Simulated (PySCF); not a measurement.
## Single-point calculation, with input and output: Ru2S

Ru2S, multiplicity 5, computed with UHF/sto-3g, mp2 (PySCF 2.14.0).

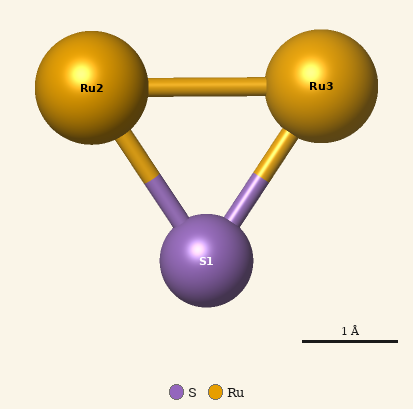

Fig. 1: The input geometry (ball-and-stick view, seen on its broad side; atoms are numbered from 1 in the order of the input). Sticks mark near contacts.

## Input
```python
from pyscf import gto, scf, mp

mol = gto.M(
    atom='S 0 0 -1.5828; Ru 1.2169 0 0.2479; Ru -1.2169 0 0.2479',
    basis='sto-3g',
    charge=0,
    spin=4,
    verbose=3,
)
mf = scf.UHF(mol)
mf = mf.newton()
mf.kernel()
mp.MP2(mf, frozen=33).kernel()
mf.dip_moment()
print('orbital energies (hartree):', [e[max(0, n-3):n+3].round(4) for e, n in zip(mf.mo_energy, mol.nelec)])
```

Run as:
```bash
OMP_NUM_THREADS=1 python input.py
```

## Log
```
WARN: HOMO -0.0838307352945582 >= LUMO -0.0994825249056682

converged SCF energy = -9188.64222600124  <S^2> = 8.5049417  2S+1 = 5.9177501
E(UMP2) = -9188.76791606153  E_corr = -0.125690060289872
E(SCS-UMP2) = -9188.75485668143  E_corr = -0.112630680197468
Dipole moment(X, Y, Z, Debye): -0.16397,  0.00001,  1.02912
orbital energies (hartree): [array([-0.257 , -0.2569, -0.2233,  0.1291,  0.1641,  0.1927]), array([-0.2381, -0.2205, -0.1259,  0.1657,  0.1739,  0.2188])]
```

## Results in brief

- outcome: converged
- SCF energy: −9188.642226 hartree
- ⟨S²⟩: 8.505
- dipole moment: 1.04 D
- hardware: 1 CPU thread, shared host
- wall time: 8.5 s

⟨S²⟩ is 8.50 against 6.00 for a pure state: the solution is spin-contaminated.

Hardware used: one thread of Arm Neoverse V1. The machine was shared with other jobs.
